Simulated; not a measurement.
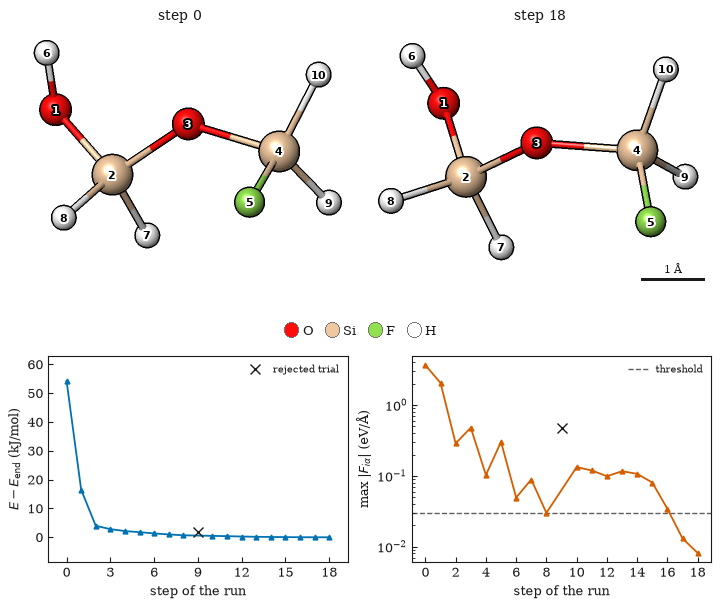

First and last geometry of a relaxation of Si₂H₅O₂F (coarse preliminary run), with the history of the run. Style: ball-and-stick. Shown from a free direction.

The start comes from a force field.

Level of theory: RKS PBE-D4/def2-SVP. (force threshold 0.03 eV/Å; at most 200 steps)

Read the history and describe the run.

Answer. It converged. F5 moves most after the best rigid fit: 0.74 Å. Largest moves by element: F 0.74 Å, O 0.63 Å, H 0.60 Å, Si 0.17 Å. Among the contacts that change: O3–Si4 1.758 → 1.659 Å, Si4–H9 1.423 → 1.500 Å, O1–Si2 1.597 → 1.670 Å, O1–H6 1.042 → 0.973 Å. Among the angles between lasting bonds that change: Si2–O3–Si4 135.5° → 140.8°, O1–Si2–H7 109.1° → 105.2°, O3–Si4–F5 105.9° → 109.0°. Among other motions, groups turn about Si2–O3 by about 70°, O3–Si4 by about 35°, O1–Si2 by about 30°. Over 17 accepted moves (18 points after the start) the energy falls by 54.3 kJ/mol. The largest force component goes from 3.7 to 0.0081 eV/Å. The line search rejected the trial step at point 9 of the run, counted from 0. The forces were under the threshold at step 8 (counted from 0), but the run went on from there.

Timing: a run of the calculation behind this (10 atoms in its input) needed 20 s of wall time on 4 threads of Arm Neoverse V1. Command: `dft run in.yaml --threads 4 --pin off --events-out ev --progress --plain --max-ram 10444MiB`. The host was shared, so the time is rough. The program was a development build.
